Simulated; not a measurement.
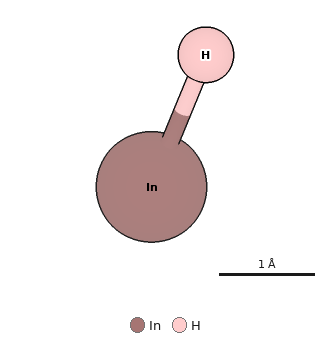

Figure 1. The input geometry (ball-and-stick view, seen at an oblique angle). Sticks mark near contacts. Bond lengths as drawn: H–In 1.76 Å.

## Run report: InH, geometry relaxation

System: InH.
Method: wB97X-V/def2-SVP, RKS, core potentials def2-SVP.

Figures and captions count atoms from 1; the log counts them from 0 in places.

**The input**
```yaml
crystal:
  periodic: [false, false, false]
  atoms:
    - {symbol: In, position_ang: [0.846600, 0.946400, 0.296000]}
    - {symbol: H, position_ang: [0.331900, 2.262600, -0.755100]}
basis:
  gaussian:
    orbitals: def2-SVP
relax: {}
hamiltonian:
  xc: {name: wB97X-V}
```

Launched with:
```bash
dft run in.yaml --threads 1 --pin off --max-ram 3480MiB --events-out events.jsonl --progress --plain --runs-dir runs
```

**What the program printed**
```
The last accepted step is kept in runs//last_step.txt (removed where the run ends without a failure and the disk answers)
Functional definition: wB97X-V
  name "wB97X-V"
  parameter omega = 0.3/bohr
  parameter cx = 0.167
  parameter cx1 = 0.603
  parameter cx2 = 1.194
  parameter css0 = 0.556
  parameter css1 = -0.257
  parameter cos0 = 1.219
  parameter cos1 = -1.850
  parameter b = 6.0
  parameter c = 0.01
  exchange = spin_sum(e_x_unif_sr(omega)*poly(b97_u_x, 1 - cx, cx1, cx2)) + cx*exact_x_sr(omega) + exact_x_lr(omega)
  correlation = spin_sum(e_c_pw_same_spin*poly(b97_u_same, css0, css1))
      + integral(e_c_pw_opposite_spin*poly(b97_u_opposite, cos0, cos1)) + vv10(b, c)
426 factors; integrals over basis functions are off by at most 2.6e-4 eV
121 factors; integrals over basis functions are off by at most 3.8e-6 eV
mean field evaluation 1: about -5188.2788 eV, gradient 8.3e0 eV
mean field evaluation 2: about -5188.6404 eV, gradient 2.1e0 eV
mean field evaluation 4: about -5188.6586 eV, gradient 1.4e-1 eV
mean field evaluation 8: about -5188.6583 eV, gradient 4.4e-4 eV
mean field -5188.65827222 eV, -190.6796745051 hartree, gradient 9.0e-6 eV, S^2 0.000000; 0 other end points of the search recorded, 0 dependent functions left out
the calculation of the forces begins
reference -5188.65827069 eV, -190.6796744490 hartree; 11, 11 occupied and 20, 20 virtual orbitals, 426 factors
relax step   1: F+E_penalty+E_count = -5188.65827222 eV  Δ(F+E_penalty+E_count) = +0.000e0 eV  max|allowed force component| = 6.299e-1 eV/Å  Δτ_max = 0.0000 Å  (22 SCF iters, accepted)
these checks for a lower state are left out or cut short: starts, cluster_reference, orbital_swaps, neighbouring_geometries, increment
426 factors; integrals over basis functions are off by at most 2.7e-4 eV
121 factors; integrals over basis functions are off by at most 3.8e-6 eV
mean field evaluation 16: about -5188.6882 eV, gradient 6.3e-2 eV
mean field -5188.68823723 eV, -190.6807756989 hartree, gradient 2.5e-5 eV, S^2 0.000000; 0 other end points of the search recorded, 0 dependent functions left out
the calculation of the forces begins
reference -5188.68823571 eV, -190.6807756431 hartree; 11, 11 occupied and 20, 20 virtual orbitals, 426 factors
relax step   2: F+E_penalty+E_count = -5188.68823723 eV  Δ(F+E_penalty+E_count) = -2.997e-2 eV  max|allowed force component| = 2.008e-1 eV/Å  Δτ_max = 0.0607 Å  (24 SCF iters, accepted)
these checks for a lower state are left out or cut short: starts, cluster_reference, orbital_swaps, neighbouring_geometries, increment
426 factors; integrals over basis functions are off by at most 2.4e-4 eV
121 factors; integrals over basis functions are off by at most 3.8e-6 eV
mean field -5188.69277258 eV, -190.6809423701 hartree, gradient 4.3e-5 eV, S^2 0.000000; 0 other end points of the search recorded, 0 dependent functions left out
the calculation of the forces begins
reference -5188.69277106 eV, -190.6809423142 hartree; 11, 11 occupied and 20, 20 virtual orbitals, 426 factors
relax step   3: F+E_penalty+E_count = -5188.69277258 eV  Δ(F+E_penalty+E_count) = -4.535e-3 eV  max|allowed force component| = 4.479e-2 eV/Å  Δτ_max = 0.0209 Å  (22 SCF iters, accepted)
these checks for a lower state are left out or cut short: starts, cluster_reference, orbital_swaps, neighbouring_geometries, increment
426 factors; integrals over basis functions are off by at most 2.4e-4 eV
121 factors; integrals over basis functions are off by at most 3.8e-6 eV
mean field evaluation 32: about -5188.6930 eV, gradient 4.0e-5 eV
mean field -5188.69298593 eV, -190.6809502107 hartree, gradient 4.0e-5 eV, S^2 0.000000; 0 other end points of the search recorded, 0 dependent functions left out
the calculation of the forces begins
reference -5188.69298441 eV, -190.6809501548 hartree; 11, 11 occupied and 20, 20 virtual orbitals, 426 factors
relax step   4: F+E_penalty+E_count = -5188.69298593 eV  Δ(F+E_penalty+E_count) = -2.134e-4 eV  max|allowed force component| = 1.540e-3 eV/Å  Δτ_max = 0.0035 Å  (24 SCF iters, accepted)
```

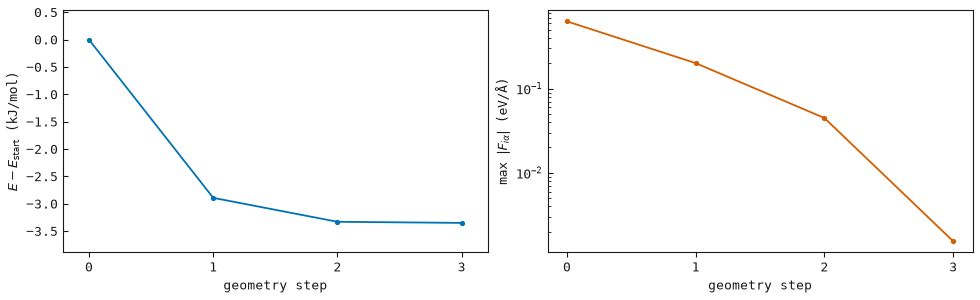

Figure 2. Progress of the relaxation, step by step (the first geometry is step 0 here and step 1 in the log).

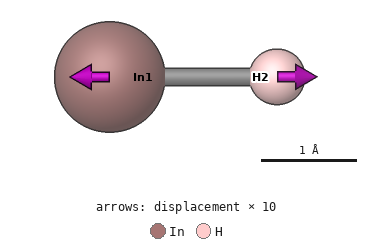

Figure 3. The starting structure with the displacements as pink arrows, magnified 10 times (ball-and-stick view, seen at a tilt). The two geometries are laid on each other by the best rigid fit. Over 3 geometry steps the energy falls by 3.35 kJ/mol. Largest force component: 0.63 eV/Å at the start, 0.0015 eV/Å at the end. The largest moves after the best rigid fit, 0.043 Å, are those of In1 and H2. By element the largest moves are H 0.043 Å, In 0.043 Å. Among the contacts that change: In1–H2 1.761 → 1.848 Å. (Atoms are counted from 1 in the order of the input.)

```
426 factors; integrals over basis functions are off by at most 2.4e-4 eV
121 factors; integrals over basis functions are off by at most 3.8e-6 eV
mean field -5188.69298593 eV, -190.6809502107 hartree, gradient 4.0e-5 eV, S^2 0.000000; 1 other end points of the search recorded, 0 dependent functions left out
the calculation of the forces begins
reference -5188.69298441 eV, -190.6809501548 hartree; 11, 11 occupied and 20, 20 virtual orbitals, 426 factors
Total energy: -5188.69298441 eV, -190.6809501548 hartree
Atom 0 at     0.859258     0.914031     0.321850 Å, force     0.000602    -0.001540     0.001230 eV/Å
Atom 1 at     0.319242     2.294969    -0.780950 Å, force    -0.000602     0.001540    -0.001230 eV/Å
Dipole moment:     0.031184    -0.079745     0.063683 e Å
```

**Trajectory as extended XYZ (Å, eV, eV/Å), 4 frames, from step=1 to step=4**
```
2
Properties=species:S:1:pos:R:3:forces:R:3 step=1 energy=-5188.65827
In    0.8466    0.9464    0.2960    0.2463  -0.6299   0.5030
H     0.3319    2.2626   -0.7551   -0.2463   0.6299  -0.5030
2
Properties=species:S:1:pos:R:3:forces:R:3 step=2 energy=-5188.68824
In    0.8644    0.9010    0.3323   -0.0785   0.2008  -0.1604
H     0.3141    2.3080   -0.7914    0.0785  -0.2008   0.1604
2
Properties=species:S:1:pos:R:3:forces:R:3 step=3 energy=-5188.69277
In    0.8582    0.9166    0.3198    0.0175  -0.0448   0.0358
H     0.3203    2.2924   -0.7789   -0.0175   0.0448  -0.0358
2
Properties=species:S:1:pos:R:3:forces:R:3 step=4 energy=-5188.69299
In    0.8593    0.9140    0.3219    0.0006  -0.0015   0.0012
H     0.3192    2.2950   -0.7810   -0.0006   0.0015  -0.0012
```

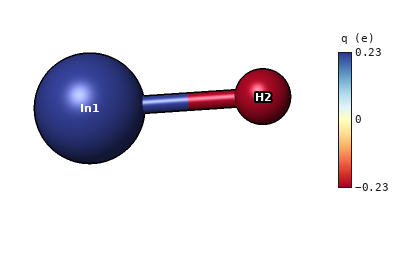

Figure 4. Mulliken charges, as the colour of each atom (ball-and-stick view, seen at a tilt; atoms are numbered from 1 in the order of the input). By element: In +0.22 and H −0.22 e.

**Summary**

- outcome: converged
- total energy: −190.680950 hartree
- basis functions: 31
- largest force: 0.002 eV/Å
- SCF solution under orbital rotations: stable
- dipole moment: 0.51 D
- hardware: 1 thread of Arm Neoverse V1, 24 GiB of memory available, shared host
- wall time: 9.9 s
- peak memory: 0.11 GiB
